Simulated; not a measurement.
**Run report: SiHCl$_{2}$O (charge −1), single-point calculation**

SiHCl$_{2}$O, charge −1, computed with PBE0/def2-TZVP, RKS, dispersion D4.

The geometry was optimised with B3LYP/def2-SVP.

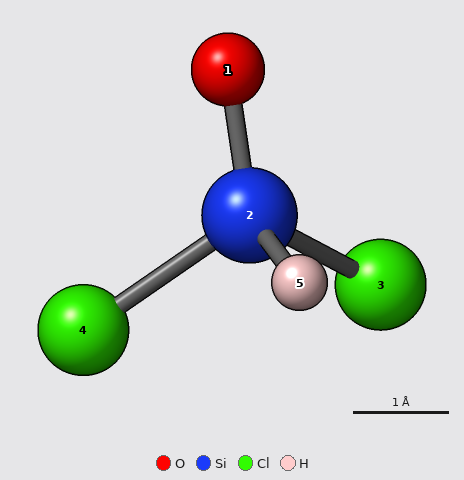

The input geometry (ball-and-stick view, seen at a tilt; atoms are numbered from 1 in the order of the input).

### Input
```yaml
crystal:
  periodic: [false, false, false]
  atoms:
    - {symbol: O, position_ang: [0.030089, -0.748355, 1.609671]}
    - {symbol: Si, position_ang: [0.136878, -0.129816, 0.190847]}
    - {symbol: Cl, position_ang: [-0.489798, 1.938952, 0.013697]}
    - {symbol: Cl, position_ang: [-1.087773, -1.059802, -1.338617]}
    - {symbol: H, position_ang: [1.460405, -0.074578, -0.516897]}
basis:
  gaussian:
    orbitals: def2-TZVP
total_charge: -1
hamiltonian:
  xc: pbe0
  dispersion: d4
```

Run as:
```bash
dft run run.yaml --threads 1 --pin off --max-ram 3480MiB --events-out events.jsonl --progress --plain --runs-dir runs
```

### What the program printed
```
Functional definition: PBE0
  name "PBE0"
  parameter a = 0.25
  parameter kappa = 0.804
  parameter beta = 0.06672455060314922
  exchange = (1 - a)*pbe_x(kappa = kappa, mu = beta*pi^2/3) + a*exact_x
  correlation = pbe_c(beta = beta)
999 factors; their error is unknown
mean field evaluation 1: about -34976.6466 eV, gradient 4.2e1 eV
mean field evaluation 2: about -34952.5538 eV, gradient 1.2e2 eV
mean field evaluation 4: about -34980.0119 eV, gradient 3.1e0 eV
mean field evaluation 8: about -34980.0345 eV, gradient 4.0e-2 eV
mean field evaluation 16: about -34980.1483 eV, gradient 6.9e-5 eV
mean field -34980.14830548 eV, -1285.4967398302 hartree, gradient 6.9e-5 eV, S^2 0.000000; 0 other end points of the search recorded, 0 dependent functions left out
reference -34980.14833086 eV, -1285.4967407631 hartree; 29, 29 occupied and 119, 119 virtual orbitals, 999 factors
Total energy: -34980.29274404 eV, -1285.5020478496 hartree
```

### Key numbers

```csv
quantity,value
outcome,converged
total energy,−1285.502048 hartree
SCF energy,−1285.496741 hartree
dispersion energy,−0.005307 hartree
basis functions,148
SCF solution under orbital rotations,stable
hardware,"1 thread of AMD EPYC (Zen 5), 64 GiB of memory available, shared host"
wall time,1.6 s
peak memory,0.32 GiB
```
